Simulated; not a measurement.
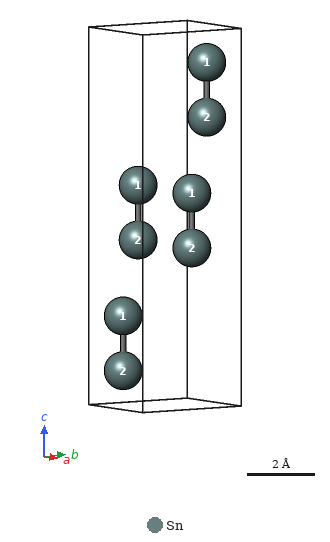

*The structure (ball-and-stick view of the cell 3 times as large as that of the calculation, set on its symmetry axes, seen at an oblique angle; atoms are numbered from 1 in the order of the input).*

## Single-point calculation, with input and output: Sn

The run: single-point calculation of Sn (R-3m, 2 atoms in the cell). Method and program: DFT, PBEsol, norm-conserving pseudopotentials, the program's default files, scalar-relativistic.

The structure was built on a prototype by a generator; it need not be a known phase. It belongs to a series of runs on one base structure; here: shortest bond scaled by 0.58, norm-conserving files.

Input file:
```yaml
crystal:
  lattice:
    - [0.0, 3.2710663102, 3.2710663102]
    - [3.2710663102, 0.0, 3.2710663102]
    - [3.2710663102, 3.2710663102, 0.0]
  atoms:
    - { symbol: Sn, position: [-0.2825, -0.0725, -0.0725] }
    - { symbol: Sn, position: [0.2825, 0.0725, 0.0725] }
kpoints:
  mp_grid: { grid: [8, 8, 8] }
scf:
  occupations: { method: fermi_dirac, width: 0.05 }
hamiltonian:
  xc: pbesol
  pseudopotentials: { kind: nc }
output:
  forces: true
  stress: true
  eigenvalues: true
  efg: { contact_densities: true }
  populations: true
```

Machine: 1 thread of Arm Neoverse V1, 24 GiB of memory available, shared host.

Launch command:
```bash
dft run input.yaml --threads 1 --pin off --max-ram 2048MiB --backend cpu --events-out ev --progress --plain --runs-dir out
```

The program's output:
```
Error: output.efg without hamiltonian.pseudopotentials.kind: paw|paw_fr|all_electron or hamiltonian.pseudopotentials.kind: all_electron — the all-electron EFG reconstruction needs the PAW one-centre densities; drop the efg request, or set kind: paw (paw_fr under spin-orbit coupling) (under a functional that reads the kinetic-energy density, kind: paw is refused in some combinations and carries risks of its own in the rest: see hamiltonian.xc for the refusals and hamiltonian.pseudopotentials.kind for the risks, both in the input reference; kind: paw is refused beside gw.static_remainder)
```

Outcome:

| quantity | value |
| --- | --- |
| outcome | refused by the program |
| space group (tolerance 0.01 Å) | R-3m (166) |

What went wrong:

The program refused the input: “output.efg without hamiltonian.pseudopotentials.kind: paw|paw_fr|all_electron or hamiltonian.pseudopotentials.kind: all_electron — the all-electron EFG reconstruction needs the PAW one-centre densities …”

Timing: the run behind this (2 atoms in its input) lasted 0.02 s of wall time on one thread of Arm Neoverse V1. The machine was shared, so the time is rough. The program was a development build.
